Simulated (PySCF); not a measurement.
# B2AsH5 (SMILES B[AsH]B) at TPSSh/3-21G

What is the vertical singlet–triplet gap of B2AsH5 at TPSSh/3-21G? Input form: a Python script.

The calculation is run with PySCF 2.14.0.

## 1. The structure to begin with

B2AsH5: 8 atoms, total charge 0, spin state singlet. As SMILES, `B[AsH]B`. The shape comes from GFN2-xTB, which is rough for such elements, and wasn't checked as a minimum.

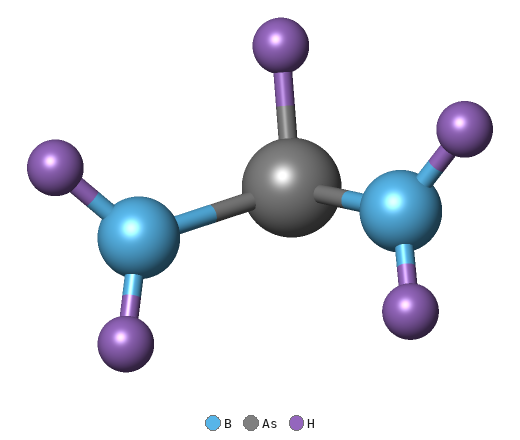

The structure, seen from a chosen angle (boron blue, arsenic grey, hydrogen purple).

## 2. A single-point energy at TPSSh/3-21G

Input file run.py:

```python
# B[AsH]B
from pyscf import gto, dft

mol = gto.M(
    atom='''
B     -2.543099     0.357971    -0.951647
As    -0.487606     0.046204     2.058176
B      2.520895    -1.064880     0.295667
H     -2.935954    -1.428349    -2.202211
H     -3.554650     2.261171    -1.466144
H      0.083224     2.776405     2.639872
H      4.377173     0.139896     0.235214
H      2.540019    -3.088436    -0.608908
''',
    verbose=3,
    unit='bohr',
    basis='3-21g',
    max_memory=1860,
)

calc0 = dft.RKS(mol)
calc0.xc = 'tpssh'
calc0.grids.level = 4
calc0.conv_tol = 1e-10
calc0.kernel()
if not calc0.converged:
    calc0 = calc0.newton().run(calc0.mo_coeff, calc0.mo_occ)

e_final = calc0.e_tot
print(f'total energy: {e_final:.8f} hartree')
```

Run with:

```console
$ OMP_NUM_THREADS=1 python run.py
```

Standard output:

```text
converged SCF energy = -2277.40821651354
total energy: -2277.40821651 hartree
```

Wall time 9 s (1 thread of Arm Neoverse V2, shared host); peak memory 0.3 GiB.

## 3. The triplet at the same level

Input file geometry.xyz:

```xyz
8

B     -1.345750     0.189430    -0.503590
As    -0.258030     0.024450     1.089140
B      1.334000    -0.563510     0.156460
H     -1.553640    -0.755850    -1.165360
H     -1.881040     1.196560    -0.775850
H      0.044040     1.469210     1.396960
H      2.316300     0.074030     0.124470
H      1.344120    -1.634330    -0.322220
```

Input file job.py:

```python
from pyscf import gto, dft

mol = gto.Mole()
mol.atom = 'geometry.xyz'
mol.verbose = 3
mol.spin = 2
mol.max_memory = 1860
mol.basis = '3-21g'
mol.charge = 0
mol.build()

myscf = dft.UKS(mol)
myscf.xc = 'tpssh'
myscf.conv_tol = 1e-10
myscf.grids.level = 4
myscf.kernel()
if not myscf.converged:
    myscf = myscf.newton().run(myscf.mo_coeff, myscf.mo_occ)

energy = myscf.e_tot
print('Final energy', energy)
```

Run with:

```console
$ OMP_NUM_THREADS=1 python job.py
```

Standard output:

```text
WARN: HOMO -0.170368512000804 >= LUMO -0.332206226557719

WARN: HOMO -0.114947544018396 >= LUMO -0.235731115197932

WARN: HOMO -0.143546612007396 >= LUMO -0.235106335778967

WARN: HOMO -0.144071871595602 >= LUMO -0.236985187924589

WARN: HOMO -0.143787615143839 >= LUMO -0.237020533022334

WARN: HOMO -0.143877091781786 >= LUMO -0.236390130341142

WARN: HOMO -0.14402068844549 >= LUMO -0.23654762233182

WARN: HOMO -0.143983809787226 >= LUMO -0.236457109124352

WARN: HOMO -0.144009533652321 >= LUMO -0.236495539664779

WARN: HOMO -0.144006253126668 >= LUMO -0.236489737115936

WARN: HOMO -0.144007109518677 >= LUMO -0.236491439181854

WARN: HOMO -0.144007264882475 >= LUMO -0.236491053095904

WARN: HOMO -0.144007263208271 >= LUMO -0.236491238684722

converged SCF energy = -2277.27710643408  <S^2> = 2.0039132  2S+1 = 3.0026077
Final energy -2277.277106434083
```

Wall time 21 s (1 thread of Arm Neoverse V2, shared host); peak memory 0.34 GiB.

## 4. What came out

At TPSSh/3-21G:

| quantity | value |
| --- | --- |
| singlet: total energy | -2277.40822 Eh |
| singlet: dipole moment | 0.45 D |
| singlet: HOMO energy | -7.25 eV |
| singlet: LUMO energy | -2.53 eV |
| singlet: HOMO–LUMO gap | 4.73 eV |
| triplet: total energy | -2277.27711 Eh |
| triplet: dipole moment | 2.77 D |
| triplet: HOMO energy (highest over α and β) | -3.92 eV |
| triplet: ⟨S²⟩ | 2.004 |
| vertical energy of the triplet above the singlet | 3.568 eV |

What this shows: At this shape the triplet lies 3.57 eV (344 kJ/mol) above the singlet.
